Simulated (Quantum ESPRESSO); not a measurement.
## O K-edge XANES of TiO2 (Anatase, I4_1/amd)

What does one-electron theory with a core hole give for the O K edge of TiO2 (Anatase, I4_1/amd)?

Method: X-ray absorption near-edge structure, plane-wave PAW PBE, one-electron final states by a Lanczos continued fraction, in Quantum ESPRESSO 7.5.

**1. Set-up**

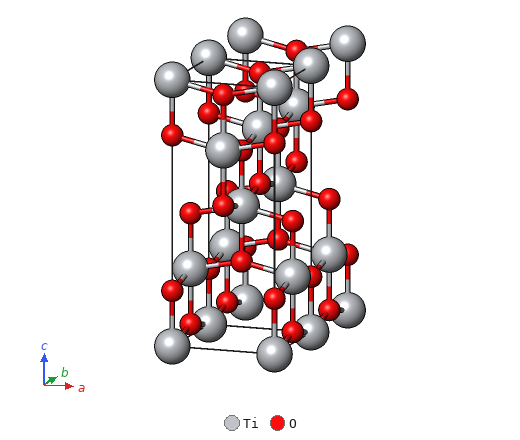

Start, viewed slightly off an axis; titanium light grey, oxygen red. 1×2×1 cells are drawn. This picture shows the conventional cell, with its axes. Some periodic images of atoms are drawn too.

**2. Ground state of the crystal**

A plain self-consistent run shows whether there is a gap, which decides the set-up of the core-hole run.

The PAW data sets are made with ld1.x, with reconstruction data.

Contents of scf.in:

```
&control
   calculation='scf', prefix='x', pseudo_dir='../pp', outdir='tmp', tprnfor=.true.
/
&system
   ibrav=0, nat=6, ntyp=3, nbnd=29
   ecutwfc=52, ecutrho=560
   occupations='smearing', smearing='mv', degauss=0.015
/
&electrons
   conv_thr=6.0e-08, electron_maxstep=120
   mixing_beta=0.5
/
ATOMIC_SPECIES
Ti 1.0 Ti.pbe-spn-kjpaw.UPF
O3 1.0 O.pbe-n-kjpaw.UPF
O 1.0 O.pbe-n-kjpaw.UPF
CELL_PARAMETERS angstrom
  -1.89210000 1.89210000 4.75730000
  1.89210000 -1.89210000 4.75730000
  1.89210000 1.89210000 -4.75730000
ATOMIC_POSITIONS crystal
Ti   0.75000000 0.25000000 0.50000000
Ti   0.00000000 0.00000000 0.00000000
O3   0.79190000 0.79190000 0.00000000
O    0.54190000 0.04190000 0.50000000
O    0.95810000 0.45810000 0.50000000
O    0.20810000 0.20810000 0.00000000
K_POINTS automatic
10 10 10 0 0 0
```

On the command line:

```bash
OMP_NUM_THREADS=1 mpirun --oversubscribe --bind-to none -np 8 pw.x -nk 8 -in scf.in > scf.out
```

Log:

```text
     [... banner and references ...]
using ibrav=0 with symmetry is DISCOURAGED, use correct ibrav instead

     G-vector sticks info
     --------------------

     Using Slab Decomposition

     bravais-lattice index     =            0
     lattice parameter (alat)  =      10.3145  a.u.
     unit-cell volume          =     459.7326 (a.u.)^3
     number of atoms/cell      =            6
     number of atomic types    =            3
     number of electrons       =        48.00
     number of Kohn-Sham states=           29
     kinetic-energy cutoff     =      52.0000  Ry
     charge density cutoff     =     560.0000  Ry
     scf convergence threshold =      6.0E-08
     mixing beta               =       0.5000
     number of iterations used =            8  plain     mixing
     Exchange-correlation= SLA  PW   PBX  PBC
                           (   1   4   3   4   0   0   0)

     celldm(1)=  10.314510  celldm(2)=   0.000000  celldm(3)=   0.000000
     celldm(4)=   0.000000  celldm(5)=   0.000000  celldm(6)=   0.000000

     crystal axes: (cart. coord. in units of alat)
               a(1) = (  -0.346653   0.346653   0.871587 )
               a(2) = (   0.346653  -0.346653   0.871587 )
               a(3) = (   0.346653   0.346653  -0.871587 )

     reciprocal axes: (cart. coord. in units 2 pi/alat)
               b(1) = (  0.000000  1.442367  0.573666 )
               b(2) = (  1.442367  0.000000  0.573666 )
               b(3) = (  1.442367  1.442367  0.000000 )

     PseudoPot. #1 for Ti:     Pseudo is Projector augmented-wave + core cor, Zval = 12.0

     ../pp/O.pbe-n-kjpaw.UPF
     Pseudo is Projector augmented-wave + core cor, Zval =  6.0
     Shape of augmentation charge: PSQ
     Using radial grid of 1095 points,  4 beta functions with:
                l(1) =   0
                l(2) =   0
                l(3) =   1
                l(4) =   1
     Q(r) pseudized with 0 coefficients

     ../pp/O.pbe-n-kjpaw.UPF
     Pseudo is Projector augmented-wave + core cor, Zval =  6.0
     Shape of augmentation charge: PSQ
     Using radial grid of 1095 points,  4 beta functions with:
                l(1) =   0
                l(2) =   0
                l(3) =   1
                l(4) =   1
     Q(r) pseudized with 0 coefficients

     atomic species   valence    mass     pseudopotential
     Ti               12.00     1.00000     Ti( 1.00)
     O3                6.00     1.00000     O ( 1.00)
     O                 6.00     1.00000     O ( 1.00)

      4 Sym. Ops. (no inversion) found

   Cartesian axes

     site n.     atom                  positions (alat units)
         1        Ti     tau(   1) = (   0.0000000   0.3466525   0.4357936  )
         2        Ti     tau(   2) = (   0.0000000   0.0000000   0.0000000  )
         3        O3     tau(   3) = (   0.0000000  -0.0000000   1.3804197  )
         4        O      tau(   4) = (  -0.0000000   0.3466525   0.0730390  )
         5        O      tau(   5) = (   0.0000000   0.3466525   0.7985481  )
         6        O      tau(   6) = (  -0.0000000   0.0000000   0.3627546  )

     number of k points=   171  Marzari-Vanderbilt smearing, width (Ry)=  0.0150

     Number of k-points >= 100: set verbosity='high' to print them.

     Dense  grid:   102851 G-vectors     FFT dimensions: (  80,  80,  80)

     Smooth grid:    23341 G-vectors     FFT dimensions: (  48,  48,  48)

     Initial potential from superposition of free atoms

     starting charge      47.9970, renormalised to      48.0000
     Starting wfcs are   36 randomized atomic wfcs
     Checking if some PAW data can be deallocated...

     per-process dynamical memory:   109.7 Mb

     Self-consistent Calculation

     iteration #  1     ecut=    52.00 Ry     beta= 0.50
     Davidson diagonalization with overlap
     ethr =  1.00E-02,  avg # of iterations =  2.0

     total energy              =    -533.42398946 Ry
     estimated scf accuracy    <       3.04178599 Ry

     iteration #  2     ecut=    52.00 Ry     beta= 0.50
     Davidson diagonalization with overlap
     ethr =  6.34E-03,  avg # of iterations =  5.8

     total energy              =    -532.76510819 Ry
     estimated scf accuracy    <       8.71874899 Ry

     iteration #  3     ecut=    52.00 Ry     beta= 0.50
     Davidson diagonalization with overlap
     ethr =  6.34E-03,  avg # of iterations =  1.8

     total energy              =    -534.64945880 Ry
     estimated scf accuracy    <       0.13263549 Ry

     iteration #  4     ecut=    52.00 Ry     beta= 0.50
     Davidson diagonalization with overlap
     ethr =  2.76E-04,  avg # of iterations =  8.5

     total energy              =    -534.76365662 Ry
     estimated scf accuracy    <       0.19813778 Ry

     iteration #  5     ecut=    52.00 Ry     beta= 0.50
     Davidson diagonalization with overlap
     ethr =  2.76E-04,  avg # of iterations =  4.3

     total energy              =    -534.80663629 Ry
     estimated scf accuracy    <       0.00466129 Ry

[...]
c_bands:  1 eigenvalues not converged
     c_bands:  3 eigenvalues not converged
[...]
total energy              =    -534.81674897 Ry
[...]
iteration # 17     ecut=    52.00 Ry     beta= 0.50
     Davidson diagonalization with overlap
     ethr =  5.47E-10,  avg # of iterations =  1.4

     total energy              =    -534.81674892 Ry
     estimated scf accuracy    <       0.00000032 Ry

     iteration # 18     ecut=    52.00 Ry     beta= 0.50
     Davidson diagonalization with overlap
     ethr =  5.47E-10,  avg # of iterations =  2.0

     total energy              =    -534.81674888 Ry
     estimated scf accuracy    <       0.00000011 Ry

     iteration # 19     ecut=    52.00 Ry     beta= 0.50
     Davidson diagonalization with overlap
     ethr =  2.37E-10,  avg # of iterations =  6.7

     End of self-consistent calculation

     Number of k-points >= 100: set verbosity='high' to print the bands.

     the Fermi energy is     8.6716 ev

!    total energy              =    -534.81674891 Ry
     total all-electron energy =     -4018.050130 Ry
     estimated scf accuracy    <       0.00000005 Ry
     smearing contrib. (-TS)   =      -0.00000000 Ry
     internal energy E=F+TS    =    -534.81674891 Ry

     The total energy is F=E-TS. E is the sum of the following terms:
     one-electron contribution =    -156.17719667 Ry
     hartree contribution      =     101.54074950 Ry
     xc contribution           =     -66.95365866 Ry
     ewald contribution        =    -244.17686934 Ry
     one-center paw contrib.   =    -169.04977374 Ry

     convergence has been achieved in  19 iterations

     Forces acting on atoms (cartesian axes, Ry/au):

     atom    1 type  1   force =    -0.00000000   -0.00000000   -0.00000046
     atom    2 type  1   force =    -0.00000000   -0.00000000    0.00000046
     atom    3 type  2   force =     0.00000000   -0.00000000   -0.00514979
     atom    4 type  3   force =    -0.00000000   -0.00000000   -0.00515123
     atom    5 type  3   force =    -0.00000000   -0.00000000    0.00515065
     atom    6 type  3   force =     0.00000000   -0.00000000    0.00515036

     Total force =     0.010301     Total SCF correction =     0.000085

     XML data file, charge density, pseudopotentials, collected wavefunctions

=------------------------------------------------------------------------------=
   JOB DONE.
=------------------------------------------------------------------------------=
```

Run time: 4.1 min. Hardware: 8 MPI ranks of Arm Neoverse N1, shared host; peak memory 0.21 GiB.

Absorbing atoms carry a label of their own (element plus a letter or digit), as the spectrum program needs them as separate species.

The mesh shows a gap of 2.13 eV, so the hole is first treated in a charged cell, without the excited electron.

**3. Spectrum without a core hole, O atom 3**

Without a hole the spectrum is the empty density of states of the right symmetry on the absorber, weighted by matrix elements. It needs only the small cell and serves as the baseline.

The absorber has 2 Ti at 1.93 Å and 1 Ti at 1.98 Å (distorted T-shaped, site symmetry 2mm).

Contents of xspectra.in:

```
&input_xspectra
   calculation='xanes_dipole', edge='K'
   prefix='x', outdir='tmp', xiabs=2, xe0=8.3958
   xonly_plot=.false., x_save_file='xanes.sav'
   xniter=3000, xcheck_conv=20, xerror=0.005
   xcoordcrys=.false., xepsilon(1)=1, xepsilon(2)=0, xepsilon(3)=0
/
&plot
   xnepoint=413, xemin=-10, xemax=45, terminator=.true., cut_occ_states=.true.
   xgamma=0.4
/
&pseudos
   filecore='../O.wfc'
/
&cut_occ
   cut_desmooth=0.1, cut_stepl=0.05, cut_stepu=0.05, cut_ierror=1e-5
/
8 8 8 0 0 0
```

On the command line:

```bash
OMP_NUM_THREADS=1 mpirun --oversubscribe --bind-to none -np 8 xspectra.x -nk 8 -in xspectra.in > xspectra.out
```

Log:

```text
     [... banner and references ...]
Reading input_file

     calculation: xanes_dipole

     xepsilon  [cartesian coordinates]:   1.000000   0.000000   0.000000

     xonly_plot: FALSE
        => complete calculation: Lanczos + spectrum plot

     filecore (core-wavefunction file): ../O.wfc

     main plot parameters:
        cut_occ_states: TRUE
        gamma_mode:  constant
        -> using xgamma [eV]:  0.40
        xemin [eV]: -10.00
        xemax [eV]:  45.00
        xnepoint:  413
        xe0 [eV]:   8.395800 (energy zero read in input file)

[...]
Results of STEP 1 successfully written in x_save_file
     x_save_file name:
     ->  xanes.sav
     x_save_file version:  2

     ... End STEP 1 ...

     ... Begin STEP 2 ...

     The spectrum is calculated using the following parameters:
        xe0 [eV]:    8.3958
        the occupied states are elimintate from the spectrum
        xemin [eV]: -10.00
        xemax [eV]:  45.00
        xnepoint:  413
        constant broadening parameter [eV]:    0.400
        Core level energy [eV]:  -543.1
         (from electron binding energy of neutral atoms in X-ray data booklet)

     Cross-section successfully written in xanes.dat

     ... End STEP 2 ...

                                END JOB XSpectra
```

Elapsed: 7.3 min, on 8 MPI ranks; peak memory 0.16 GiB; 59 min of CPU time.

The O K spectrum, O atom 3, no core hole (energy from the lowest empty level; intensity scaled to a mean of 1 over the first 20 eV; the points at xe0, where the cut of filled states can leave a spike, are interpolated; polarised curves are means over the symmetry-equivalent atoms):

| E (eV) | isotropic | ε ⊥ c | ε ∥ c |
| --- | --- | --- | --- |
| -2.0 | 0.06 | 0.07 | 0.05 |
| -0.5 | 0.14 | 0.16 | 0.11 |
| 1.0 | 1.05 | 1.17 | 0.80 |
| 2.5 | 1.39 | 1.83 | 0.52 |
| 4.0 | 1.63 | 1.29 | 2.30 |
| 5.5 | 1.24 | 1.21 | 1.29 |
| 7.0 | 0.40 | 0.36 | 0.47 |
| 8.5 | 0.67 | 0.64 | 0.73 |
| 10.0 | 0.91 | 0.81 | 1.10 |
| 11.5 | 0.65 | 0.67 | 0.60 |
| 13.0 | 0.77 | 0.81 | 0.68 |
| 14.5 | 1.35 | 1.58 | 0.89 |
| 16.0 | 1.86 | 1.88 | 1.81 |
| 17.5 | 0.74 | 0.65 | 0.92 |
| 19.0 | 0.59 | 0.60 | 0.57 |
| 20.5 | 0.71 | 0.70 | 0.73 |
| 22.0 | 0.87 | 0.84 | 0.93 |
| 23.5 | 0.78 | 0.84 | 0.67 |
| 25.0 | 0.69 | 0.73 | 0.61 |
| 26.5 | 0.45 | 0.42 | 0.50 |
| 28.0 | 0.41 | 0.40 | 0.43 |
| 29.5 | 0.53 | 0.52 | 0.54 |
| 31.0 | 0.55 | 0.49 | 0.66 |

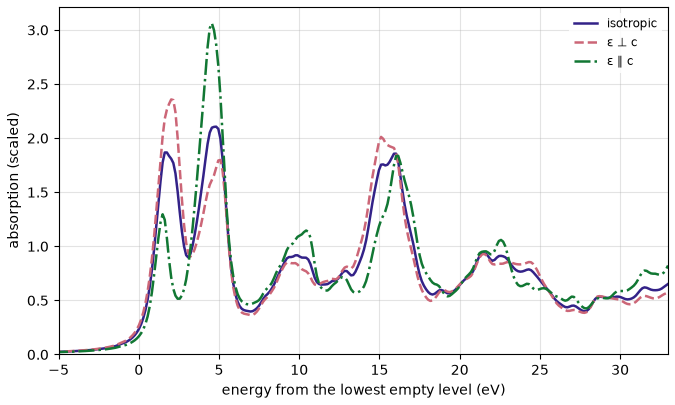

The O K edge, O atom 3, no core hole: main maxima at 1.6, 4.8 and 16.0 eV.

Main maxima below 24 eV (height): 1.6 eV (1.87), 4.8 eV (2.11), 9.9 eV (0.92), 16.0 eV (1.86), 21.5 eV (0.94) and 22.6 eV (0.91). A K edge sees empty p states; the first features are O p mixed into the empty d states of the Ti neighbours, and the broad ones above probably into the cations' higher empty bands. Ti is d⁰ and octahedral here, so the pair, 3.2 eV apart, is its t₂g and e_g bands.

**4. Another broadening**

The final state's lifetime shortens with energy, so measured features broaden above the edge; the saved Lanczos coefficients are redrawn with a width that grows.

Contents of xspectra_plot.in:

```
&input_xspectra
   calculation='xanes_dipole', edge='K'
   prefix='x', outdir='tmp', xiabs=2, xe0=8.3958
   xonly_plot=.true., x_save_file='xanes.sav'
   xniter=3000, xcheck_conv=20, xerror=0.005
   xcoordcrys=.false., xepsilon(1)=1, xepsilon(2)=0, xepsilon(3)=0
/
&plot
   xnepoint=413, xemin=-10, xemax=45, terminator=.true., cut_occ_states=.true.
   gamma_mode='variable', gamma_energy(1)=4, gamma_energy(2)=25, gamma_value(1)=0.3, gamma_value(2)=2.5
/
&pseudos
   filecore='../O.wfc'
/
&cut_occ
   cut_desmooth=0.1, cut_stepl=0.05, cut_stepu=0.05, cut_ierror=1e-5
/
8 8 8 0 0 0
```

On the command line:

```bash
OMP_NUM_THREADS=1 xspectra.x -in xspectra_plot.in > xspectra_plot.out
```

Log:

```text
     [... banner and references ...]
Reading input_file
     -------------------------------------------------------------------------

     calculation: xanes_dipole

     xonly_plot: TRUE
        => only the spectrum plot

     main plot parameters:
        cut_occ_states: TRUE
        gamma_mode:  variable
        -> first, constant up to point ( 4.00, 0.30) [eV]
        -> then, linear up to point (25.00, 2.50) [eV]
        -> finally, constant up to xemax
        xemin [eV]: -10.00
        xemax [eV]:  45.00
        xnepoint:  413
[...]
xemin [eV]: -10.00
        xemax [eV]:  45.00
        xnepoint:  413
        energy-dependent broadening parameter:
         -> first, constant up to point ( 4.00, 0.30) [eV]
         -> then, linear up to point (25.00, 2.50) [eV]
         -> finally, constant up to xemax
        Core level energy [eV]:  -543.1
         (from electron binding energy of neutral atoms in X-ray data booklet)

     Cross-section successfully written in xanes.dat

     -------------------------------------------------------------------------
                                END JOB XSpectra
     -------------------------------------------------------------------------
[key lines of the parts left out:]
Fermi level [eV]:   7.3300
```

Run time: 25 s. Hardware: 1 MPI rank; peak memory 0.07 GiB.

With a Lorentzian half width 0.3 eV up to 4 eV, rising linearly to 2.5 eV at 25 eV (counted from xe0, 1.1 eV below the zero used here), the maxima are 1.6 eV (2.12), 4.6 eV (2.03), 9.9 eV (0.84) and 15.5 eV (1.23).

**5. Reference energy of the supercell**

The photon energy needs a difference of total energies, so the cell and mesh of the coming hole run are first run without a hole.

Contents of scf.in:

```
&control
   calculation='scf', prefix='x', pseudo_dir='../pp', outdir='tmp', tprnfor=.true.
/
&system
   ibrav=0, nat=12, ntyp=2, nbnd=52
   ecutwfc=52, ecutrho=560
   occupations='fixed'
/
&electrons
   conv_thr=1.2e-07, electron_maxstep=120
   mixing_beta=0.5
/
ATOMIC_SPECIES
Ti 1.0 Ti.pbe-spn-kjpaw.UPF
O 1.0 O.pbe-n-kjpaw.UPF
CELL_PARAMETERS angstrom
  3.78420000 -3.78420000 0.00000000
  3.78420000 3.78420000 0.00000000
  -1.89210000 1.89210000 4.75730000
ATOMIC_POSITIONS crystal
Ti   0.00000000 0.25000000 0.50000000
Ti   0.50000000 0.75000000 0.50000000
Ti   0.00000000 0.00000000 0.00000000
Ti   0.50000000 0.50000000 0.00000000
O    0.79190000 0.00000000 0.58380000
O    0.29190000 0.50000000 0.58380000
O    0.79190000 0.25000000 0.08380000
O    0.29190000 0.75000000 0.08380000
O    0.20810000 0.25000000 0.91620000
O    0.70810000 0.75000000 0.91620000
O    0.20810000 0.00000000 0.41620000
O    0.70810000 0.50000000 0.41620000
K_POINTS automatic
4 4 4 0 0 0
```

On the command line:

```bash
OMP_NUM_THREADS=1 mpirun --oversubscribe --bind-to none -np 8 pw.x -nk 8 -in scf.in > scf.out
```

Log:

```text
     [... banner and references ...]
[banner, memory and clock lines left out]
Found identity + (  0.5000  0.5000  0.0000) symmetry
     This is a supercell, fractional translations are disabled
     using ibrav=0 with symmetry is DISCOURAGED, use correct ibrav instead

     G-vector sticks info

     bravais-lattice index     =            0
     lattice parameter (alat)  =      10.1132  a.u.
     unit-cell volume          =     919.4652 (a.u.)^3
     number of atoms/cell      =           12
[...]
Forces acting on atoms (cartesian axes, Ry/au):

     atom    1 type  1   force =     0.00001515    0.00001515   -0.00000000
     atom    2 type  1   force =    -0.00001515   -0.00001515    0.00000000
     atom    3 type  1   force =     0.00000000    0.00000000    0.00000000
[...]
atom   11 type  2   force =     0.00000000    0.00000000    0.00511026
     atom   12 type  2   force =     0.00000000    0.00000000    0.00510589

     Total force =     0.014447     Total SCF correction =     0.000251

     XML data file, charge density, pseudopotentials, collected wavefunctions
[key lines of the parts left out:]
!    total energy              =   -1069.63347404 Ry
convergence has been achieved in  17 iterations
```

Run time: 1.9 min. Hardware: 8 MPI ranks; peak memory 0.25 GiB.

Reference energy: -109336.714 eV with the cores included.

(Part 1 of 4 ends here.)

[Banner, clock and machine lines of the logs are left out without a mark of their own.]

[Logs are printed without paths, hosts, clocks, repeated set-up lines and the standing remarks that a program may print on its own settings, such as how far it seeks lower states.]

[Hosts, paths, dates, database ids (printed as entryN), source tags and the programs' standing remarks are cut or masked in the printed files.]

[Lists of maxima count a maximum above −3 eV only where it reaches 4 % of the highest in the window and stands out from its surroundings by 2 % of it (1.5 % where it reaches 55 %); shoulders and weaker maxima are passed over, and of the rest the first, up to two pre-edge ones and the few strongest are named.]
